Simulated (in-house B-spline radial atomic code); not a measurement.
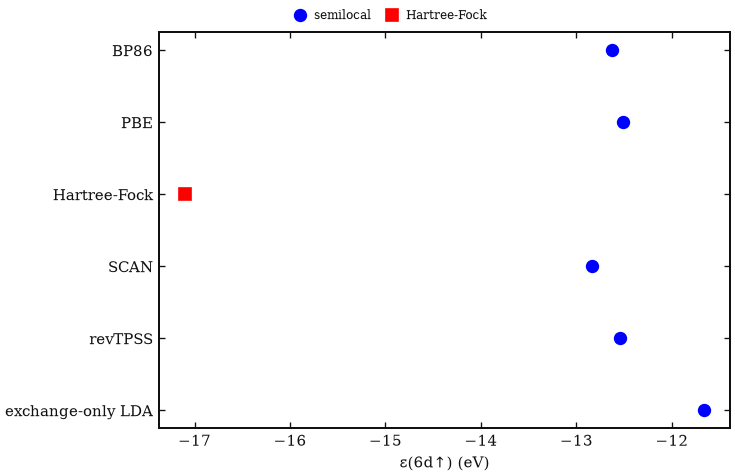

The Sg⁺ ion; electrons: [Rn] 5f14 6d3 7s2 (high spin). All runs are scalar-relativistic, spin-polarised and spherical, computed with an in-house B-spline radial code (spin-free X2C). Hartree-Fock is the average over the configuration. The plot shows the eigenvalue (eV) of the 6d up orbital by 6 methods.

Question: How much do the methods differ, and in which order?

Answer: The deepest is Hartree-Fock (−17.1) and the shallowest exchange-only LDA (−11.7), a spread of 5.44 eV. In order (eV): Hartree-Fock (−17.1), SCAN (−12.8), BP86 (−12.6), revTPSS (−12.5), PBE (−12.5), exchange-only LDA (−11.7). On the whole, exact exchange removes self-interaction and deepens occupied levels.

Cost: 6 timed runs behind this took 0.28 to 0.61 s of wall time each (median 0.38 s), on one thread (processor not recorded).
